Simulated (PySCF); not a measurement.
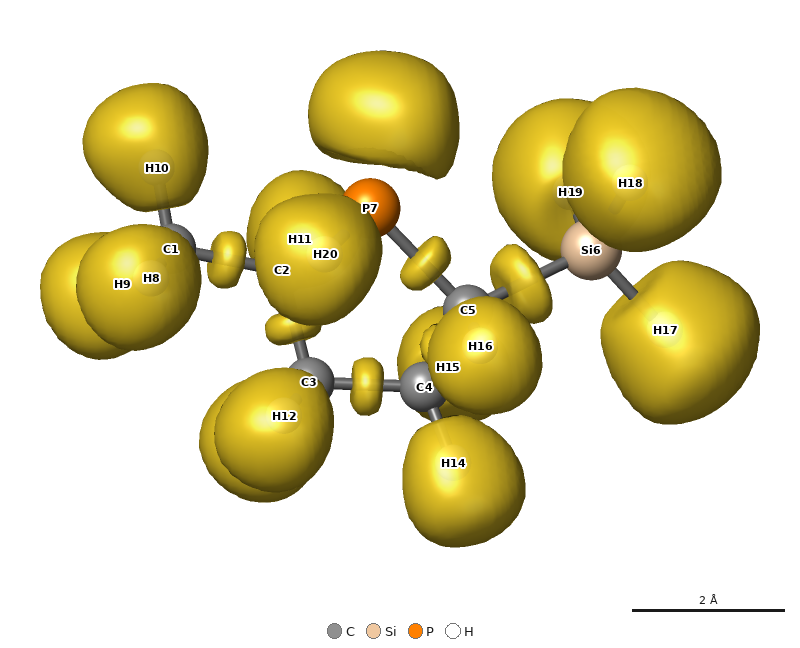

Figure. C$_{5}$H$_{13}$PSi. Isosurface of the ELF at 0.85 (yellow), seen at a tilt. Only the valence region is drawn (cores and ρ < 0.01 e/Å³ removed).

Geometry: GFN2-xTB.

Theory: PBE0/pcSseg-1, SCF density, gas phase, non-relativistic in PySCF 2.14.0.

```xyz
20

C    -2.5824    0.7672   -0.6130
C    -1.1551    0.2397   -0.6086
C    -0.9583   -1.0173    0.2360
C     0.5467   -1.2376    0.3207
C     1.2083    0.1033    0.6668
Si    2.9308    0.3225   -0.1214
P     0.0701    1.4784    0.0728
H    -2.9112    0.9874    0.4016
H    -3.2590    0.0294   -1.0422
H    -2.6498    1.6813   -1.1998
H    -0.8479    0.0281   -1.6420
H    -1.3676   -0.8521    1.2366
H    -1.4669   -1.8773   -0.2049
H     0.8030   -1.9948    1.0636
H     0.9052   -1.5917   -0.6496
H     1.2867    0.2142    1.7522
H     3.7822   -0.8016    0.2789
H     3.5107    1.5843    0.3351
H     2.7742    0.3261   -1.5771
H    -0.6248    1.6212    1.2912
```

**Identify the bonds, lone pairs and shells in this picture.**

The ELF exceeds this value in four regions between bonded C–C atoms (shared pairs), two regions between bonded C–P atoms (shared pairs), one region between bonded C–Si atoms (shared pairs), 13 regions around hydrogen nuclei and one lobe on P, pointing away from the bonds (lone pairs).

Values along some short contacts:
C–C (1.52 Å): the ELF peaks at about 0.95 between the atoms; a covalent bond. C–P (1.87 Å): the ELF peaks at about 0.95 between the atoms, as expected for localised, covalent bonding.

Cost: the PBE0/pcSseg-1 NMR shielding run behind this (20 atoms in its input) took 1.9 min of wall time on one thread (processor not recorded).
